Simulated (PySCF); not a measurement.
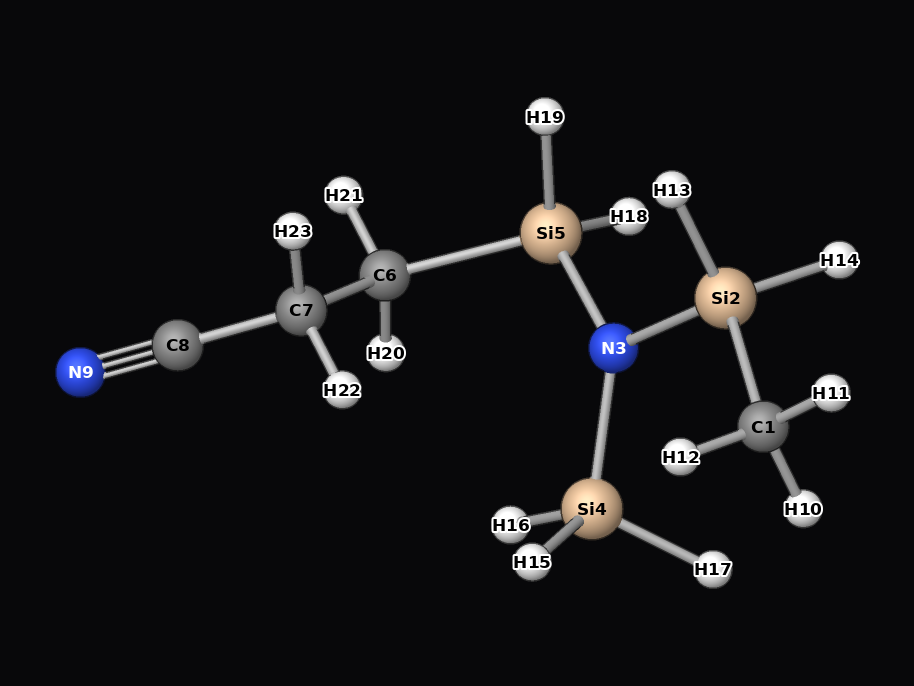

The questions are on isotropic NMR shieldings of the H atoms. The computed structure is the end point of a GFN2-xTB optimisation. No frequency run is at hand to confirm it as a minimum. Method: GIAO PBE0/pcSseg-1 NMR shielding, non-relativistic, gas phase (PySCF 2.14.0).

Q: Which H atom is the most shielded (lowest chemical shift)?

A: H11 (31.54 ppm).

Q: Which H atom is the least shielded (highest chemical shift)?

A: H14 (26.76 ppm).

Q: How wide is the range of H shifts?

A: 4.78 ppm.

Give the isotropic NMR shieldings of the H atoms atom by atom.

```json
{"atom": "H10", "σ (ppm)": "31.02"}
{"atom": "H11", "σ (ppm)": "31.54"}
{"atom": "H12", "σ (ppm)": "31.06"}
{"atom": "H13", "σ (ppm)": "26.79"}
{"atom": "H14", "σ (ppm)": "26.76"}
{"atom": "H15", "σ (ppm)": "27.03"}
{"atom": "H16", "σ (ppm)": "27.09"}
{"atom": "H17", "σ (ppm)": "27.01"}
{"atom": "H18", "σ (ppm)": "26.82"}
{"atom": "H19", "σ (ppm)": "26.93"}
{"atom": "H20", "σ (ppm)": "30.11"}
{"atom": "H21", "σ (ppm)": "30.78"}
{"atom": "H22", "σ (ppm)": "29.50"}
{"atom": "H23", "σ (ppm)": "29.59"}
```

The geometry is semi-empirical. Around Si such bond lengths and angles can be off by a tenth of an ångström or more and by several degrees, and values that hang on the shape move with them.

Time and hardware: a run of the PBE0/pcSseg-1 NMR shielding calculation behind this (23 atoms in its input) took 1.9 min of wall time on one thread of Intel Xeon, with a peak memory of 1.1 GiB. The host was shared, so the time is rough.
